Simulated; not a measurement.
Input

```
crystal:
  lattice:
    - [5.8570418105, 3.3815646659, 2.3745998267]
    - [-5.8570418105, 3.3815646659, 2.3745998267]
    - [0.0, -6.7631293319, 2.3745998266]
  atoms:
    - { symbol: "Y", position: [0.0, 0.0, 0.0] }
    - { symbol: Lu, position: [0.5, 0.5, 0.5] }
    - { symbol: Br, position: [0.4394050067, 0.2547931692, 0.0749905835] }
    - { symbol: Br, position: [0.2547931692, 0.0749905835, 0.4394050067] }
    - { symbol: Br, position: [0.9250094165, 0.5605949933, 0.7452068308] }
    - { symbol: Br, position: [0.7452068308, 0.9250094165, 0.5605949933] }
    - { symbol: Br, position: [0.5605949933, 0.7452068308, 0.9250094165] }
    - { symbol: Br, position: [0.0749905835, 0.4394050067, 0.2547931692] }
kpoints:
  mp_grid: { grid: [6, 6, 6] }
  band_path:
    path:
      - [0.0, 0.0, 0.0]
      - [0.5, 0.0, 0.0]
      - [0.5, -0.5, 0.5]
      - [0.2488519808, -0.7511480192, 0.2488519808]
      - [0.5, -0.5, 0.0]
    npoints: 1
hamiltonian:
  xc: r2scan
  dispersion: rvv10
scf:
  occupations: { method: fermi_dirac, width: 0.03 }
  n_extra_bands: 6
output:
  forces: true
  stress: true
  eigenvalues: true
  write_density: true
  write_potential: true
  elf: true
  volumetric_format: npy
```

Command:

```sh
dft run input.yaml --threads 4 --pin off --max-ram 4608MiB --backend cpu --events-out ev --progress --plain --runs-dir out
```

Below, planes, directions and counts refer to the conventional cell (a = 11.71 Å, b = 11.71 Å, c = 7.12 Å, α = 90.00°, β = 90.00°, γ = 120.00°).

Space group R-3; a cell that goes back to a database of computed crystals (as listed there, or changed since), not necessarily the ambient phase; started from the KCrF6-148 prototype, which need not be the ambient phase.

Computed with an electronic-structure code, DFT, r2SCAN+rVV10, plane waves, PAW.

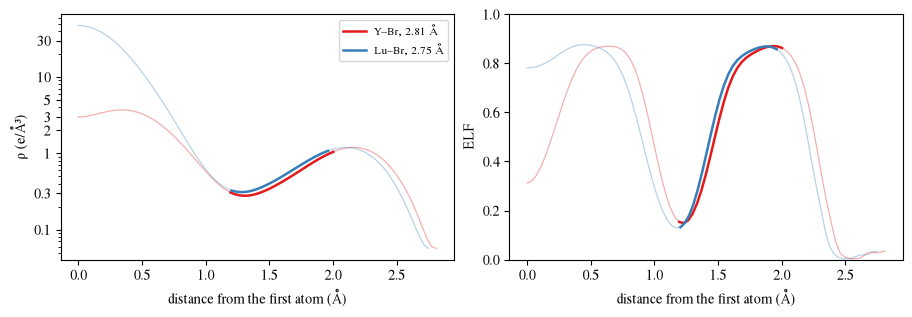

YLuBr₆. Valence pseudo-density and electron localisation function along straight lines between neighbouring atoms. Thin, pale parts lie inside the atomic spheres.

The density is the valence pseudo-density of a PAW calculation; it isn't the true density close to the nuclei.

Compare the contacts.

Answer. Y–Br (2.81 Å): ρ is about 0.3 e/Å³ halfway; the ELF is about 0.35 at the midpoint; a largely ionic contact.
Lu–Br (2.75 Å): the density is about 0.33 e/Å³ at the midpoint; the ELF is about 0.35 at the midpoint.

Timing: the r2SCAN+rVV10 single point behind this (8 atoms in its input) took 28 s of wall time on 4 threads of Arm Neoverse V2, with a peak memory of 1.8 GiB. The host was shared with other jobs. The program was a development build.
